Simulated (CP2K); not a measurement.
# HF/3-21G run of BH (SMILES [BH])

What is the vertical electron affinity of BH at HF/3-21G? 

The calculation is run with CP2K 2026.2.

## 1. Starting point

BH has 2 atoms, charge 0, and is taken as a singlet. As SMILES, `[BH]`. Geometry: the measured bond length.

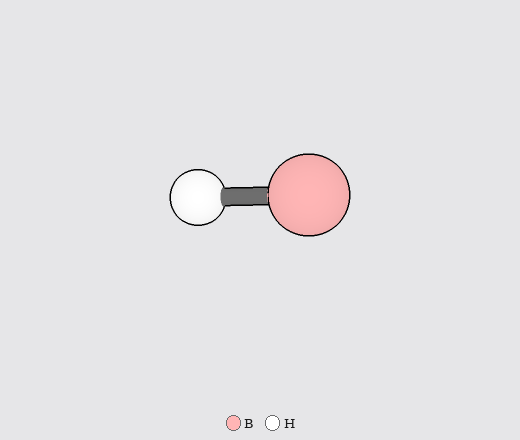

Viewed from a chosen angle; boron pink, hydrogen white.

## 2. A single-point energy at HF/3-21G

Contents of run.inp:

```
&GLOBAL
  PROJECT run
  RUN_TYPE ENERGY
  PRINT_LEVEL MEDIUM
&END GLOBAL

&FORCE_EVAL
  METHOD Quickstep
  &DFT
    BASIS_SET_FILE_NAME ./3_21g.basis
    POTENTIAL_FILE_NAME POTENTIAL
    &QS
      METHOD GAPW
      EPS_DEFAULT 1.0E-10
    &END QS
    &MGRID
      CUTOFF 280
      REL_CUTOFF 50
      NGRIDS 4
    &END MGRID
    # no periodic images
    &POISSON
      PERIODIC NONE
      POISSON_SOLVER WAVELET
    &END POISSON
    # SCF settings
    &SCF
      SCF_GUESS ATOMIC
      EPS_SCF 1.0E-07
      MAX_SCF 100
      ADDED_MOS 10
      &DIAGONALIZATION
        ALGORITHM STANDARD
      &END DIAGONALIZATION
      &MIXING
        METHOD DIRECT_P_MIXING
        ALPHA 0.4
      &END MIXING
    &END SCF
    &XC
      &XC_FUNCTIONAL NONE
      &END XC_FUNCTIONAL
      &HF
        FRACTION 1
        &SCREENING
          EPS_SCHWARZ 1.0E-10
        &END SCREENING
        &MEMORY
          MAX_MEMORY 1050
        &END MEMORY
      &END HF
    &END XC
    &PRINT
      &MOMENTS
        PERIODIC F
        REFERENCE COM
        MAX_MOMENT 1
      &END MOMENTS
      &MO ON
        ENERGIES T
        OCCUPATION_NUMBERS T
        NDIGITS 6
        &EACH
          QS_SCF 0
        &END EACH
        ADD_LAST NUMERIC
      &END MO
      &LOWDIN ON
      &END LOWDIN
      &HIRSHFELD OFF
      &END HIRSHFELD
      &MO_MOLDEN ON
        NDIGITS 8
      &END MO_MOLDEN
    &END PRINT
  &END DFT
  &SUBSYS
    # vacuum box
    &CELL
      ABC 11.2 11.2 11.2
      PERIODIC NONE
    &END CELL
    &COORD
      B      0.000000     0.000000     0.000000
      H      0.000000     0.000000     1.232400
    &END COORD
    &TOPOLOGY
      &CENTER_COORDINATES
      &END CENTER_COORDINATES
    &END TOPOLOGY
    &KIND B
      BASIS_SET 3-21G
      POTENTIAL ALL
      LEBEDEV_GRID 194
      RADIAL_GRID 100
    &END KIND
    &KIND H
      BASIS_SET 3-21G
      POTENTIAL ALL
      LEBEDEV_GRID 194
      RADIAL_GRID 100
    &END KIND
  &END SUBSYS
&END FORCE_EVAL
```

The run is started by

```sh
OMP_NUM_THREADS=1 cp2k.psmp run.inp > run.out
```

Log:

```text
CP2K| version string:                                       CP2K version 2026.2
[...]
 GLOBAL| Method name                                                        CP2K
[...]
 GLOBAL| Run type                                                         ENERGY
[...]
 *** WARNING in qs_environment.F:2210 :: More added MOs requested than     ***
 *** available. The full set of unoccupied MOs will be used. Use           ***
 *** 'ADDED_MOS -1' to always use all available MOs and to get rid of this ***
[...]
 DFT| Spin restricted Kohn-Sham (RKS) calculation                            RKS
 DFT| Multiplicity                                                             1
[...]
 DFT| Charge                                                                   0
[...]
 QS| Method:                                                                GAPW
[...]
 QS| Density cutoff [a.u.]:                                                140.0
[...]
 QS| Relative density cutoff [a.u.]:                                        25.0
[...]
                             - Atoms:                                          2
[...]
                             - Spherical basis functions:                     11
[...]
 Number of electrons:                                                          6
[...]
     1 P_Mix/Diag. 0.40E+00    2.3     0.37632196       -24.8283836965 -2.48E+01
[...]
    12 DIIS/Diag.  0.41E-07    0.9     0.00000003       -24.9769448972 -6.75E-14
  *** SCF run converged in    12 steps ***
[...]
  Overlap energy of the core charge distribution:               0.00000234564938
  Self energy of the core charge distribution:                -17.66281176767632
  Core Hamiltonian energy:                                     -6.14837193016436
  Hartree energy:                                               9.09750949801106
  Exchange-correlation energy:                                  0.00000000000000
  Hartree-Fock Exchange energy:                                -4.11951908242225
[...]
                     Mulliken Population Analysis
 #  Atom  Element  Kind  Atomic population                           Net charge
       1     B        1          4.872019                              0.127981
       2     H        2          1.127981                             -0.127981
 # Total charge                              6.000000                  0.000000
[...]
  Dipole moment [Debye]
    X=  0.3125903E-10 Y=  0.3126691E-10 Z=  0.1581676E+01  Total=      1.5816757
 ENERGY| Total FORCE_EVAL ( QS ) energy [hartree]            -24.976944897236990
[...]
```

It took 19 s on 1 thread of Intel Xeon Platinum 8488C (Sapphire Rapids), shared host; peak memory 0.75 GiB.

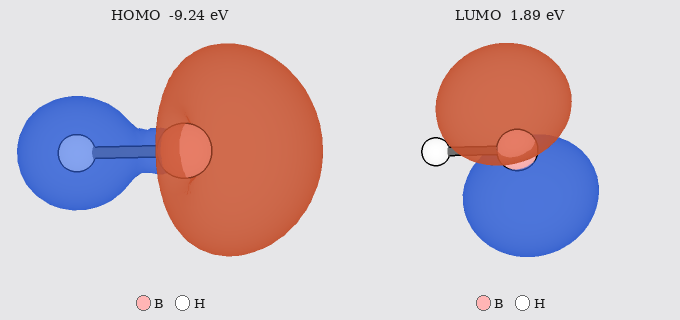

Frontier orbitals of this run, surfaces at ±0.2 Å^-3/2.

## 3. The doublet anion

Contents of qs.inp:

```
&GLOBAL
  PROJECT qs
  RUN_TYPE ENERGY
  PRINT_LEVEL MEDIUM
&END GLOBAL
&FORCE_EVAL
  METHOD QUICKSTEP
  &DFT
    BASIS_SET_FILE_NAME ./3_21g.basis
    POTENTIAL_FILE_NAME POTENTIAL
    CHARGE -1
    MULTIPLICITY 2
    UKS T
    &QS
      METHOD GAPW
      EPS_DEFAULT 1.0E-10
    &END QS
    &MGRID
      CUTOFF 280
      REL_CUTOFF 50
      NGRIDS 4
    &END MGRID
    &POISSON
      PERIODIC NONE
      POISSON_SOLVER WAVELET
    &END POISSON
    &SCF
      SCF_GUESS ATOMIC
      EPS_SCF 1.0E-06
      MAX_SCF 40
      &OT ON
        MINIMIZER DIIS
        PRECONDITIONER FULL_SINGLE_INVERSE
      &END OT
      &OUTER_SCF
        EPS_SCF 1.0E-06
        MAX_SCF 10
      &END OUTER_SCF
    &END SCF
    &XC
      &XC_FUNCTIONAL NONE
      &END XC_FUNCTIONAL
      &HF
        FRACTION 1
        &SCREENING
          EPS_SCHWARZ 1.0E-10
          SCREEN_ON_INITIAL_P F
        &END SCREENING
        &INTERACTION_POTENTIAL
          POTENTIAL_TYPE COULOMB
        &END INTERACTION_POTENTIAL
        &MEMORY
          MAX_MEMORY 1050
        &END MEMORY
      &END HF
    &END XC
    &PRINT
      &MOMENTS
        PERIODIC F
        REFERENCE COM
        MAX_MOMENT 1
      &END MOMENTS
      &MO_CUBES
        NLUMO 1
        NHOMO -1
        WRITE_CUBE F
      &END MO_CUBES
      &LOWDIN ON
      &END LOWDIN
      &HIRSHFELD OFF
      &END HIRSHFELD
      &MO_MOLDEN ON
        NDIGITS 8
        NLUMO 1
      &END MO_MOLDEN
    &END PRINT
  &END DFT
  &SUBSYS
    &CELL
      ABC [angstrom] 11.2 11.2 11.2
      PERIODIC NONE
    &END CELL
    &COORD
      B      5.600000     5.600000     4.983800
      H      5.600000     5.600000     6.216200
    &END COORD
    &KIND B
      BASIS_SET 3-21G
      POTENTIAL ALL
      LEBEDEV_GRID 194
      RADIAL_GRID 100
    &END KIND
    &KIND H
      BASIS_SET 3-21G
      POTENTIAL ALL
      LEBEDEV_GRID 194
      RADIAL_GRID 100
    &END KIND
  &END SUBSYS
&END FORCE_EVAL
```

The run is started by

```sh
OMP_NUM_THREADS=1 cp2k.psmp -i qs.inp > qs.out 2>&1
```

Log:

```text
CP2K| version string:                                       CP2K version 2026.2
[...]
 GLOBAL| Method name                                                        CP2K
[...]
 GLOBAL| Run type                                                         ENERGY
[...]
 DFT| Spin unrestricted (spin-polarized) Kohn-Sham calculation               UKS
 DFT| Multiplicity                                                             2
[...]
 DFT| Charge                                                                  -1
[...]
 QS| Method:                                                                GAPW
[...]
 QS| Density cutoff [a.u.]:                                                140.0
[...]
 QS| Relative density cutoff [a.u.]:                                        25.0
[...]
                             - Atoms:                                          2
[...]
                             - Spherical basis functions:                     11
[...]
 Number of electrons:                                                          4
[...]
     1 OT DIIS     0.80E-01    1.9     0.67690315       -24.4278463543 -2.44E+01
[...]
    35 OT DIIS     0.80E-01    1.1     0.00000089       -24.9302789468 -3.84E-11
  *** SCF run converged in    35 steps ***
[...]
  Overlap energy of the core charge distribution:               0.00000234564938
  Self energy of the core charge distribution:                -17.66281176767632
  Core Hamiltonian energy:                                     -5.85044515031398
  Hartree energy:                                               9.10534951970100
  Exchange-correlation energy:                                  0.00000000000000
  Hartree-Fock Exchange energy:                                -4.37326173765366
[...]
                     Mulliken Population Analysis
 #  Atom  Element  Kind  Atomic population (alpha,beta) Net charge  Spin moment
       1     B        1         3.416678     2.332260    -0.748938     1.084418
       2     H        2         0.583322     0.667740    -0.251062    -0.084418
 # Total charge and spin        4.000000     3.000000    -1.000000     1.000000
[...]
  Dipole moment [Debye]
    X=  0.1328105E+00 Y= -0.1262644E+00 Z=  0.1262408E+01  Total=      1.2756395
[...]
 HOMO - LUMO gap [eV] :   11.146976
 ENERGY| Total FORCE_EVAL ( QS ) energy [hartree]            -24.930278946846606
[...]
```

It took 97 s on 1 thread of Intel Xeon Platinum 8488C (Sapphire Rapids), shared host; peak memory 0.79 GiB.

## 4. Summary of results

Level: HF/3-21G.

| quantity | value |
| --- | --- |
| singlet BH: total energy | -24.97694 Eh |
| singlet BH: dipole moment | 1.58 D |
| singlet BH: HOMO energy | -9.24 eV |
| singlet BH: LUMO energy | 1.89 eV |
| singlet BH: HOMO–LUMO gap | 11.13 eV |
| doublet anion: total energy | -24.93028 Eh |
| doublet anion: HOMO energy (highest over α and β) | 0.82 eV |
| doublet anion: LUMO energy (lowest over α and β) | 10.23 eV |
| doublet anion: ⟨S²⟩ | 1.108 |
| vertical electron affinity (to the doublet anion) | -1.270 eV |

**Reading.** The anion lies 1.27 eV (123 kJ/mol) above the neutral: the electron isn't bound at this level, and such a value depends on the basis. Without diffuse functions anions come out too high. Hartree–Fock misses the correlation that binds many anions. ⟨S²⟩ (doublet anion) is 1.11 where a pure doublet has 0.75: the reference is spin-contaminated. The HOMO (doublet anion) lies at positive energy, 0.82 eV: the electron is unbound at this level or held by a compact basis; values depend on the basis.
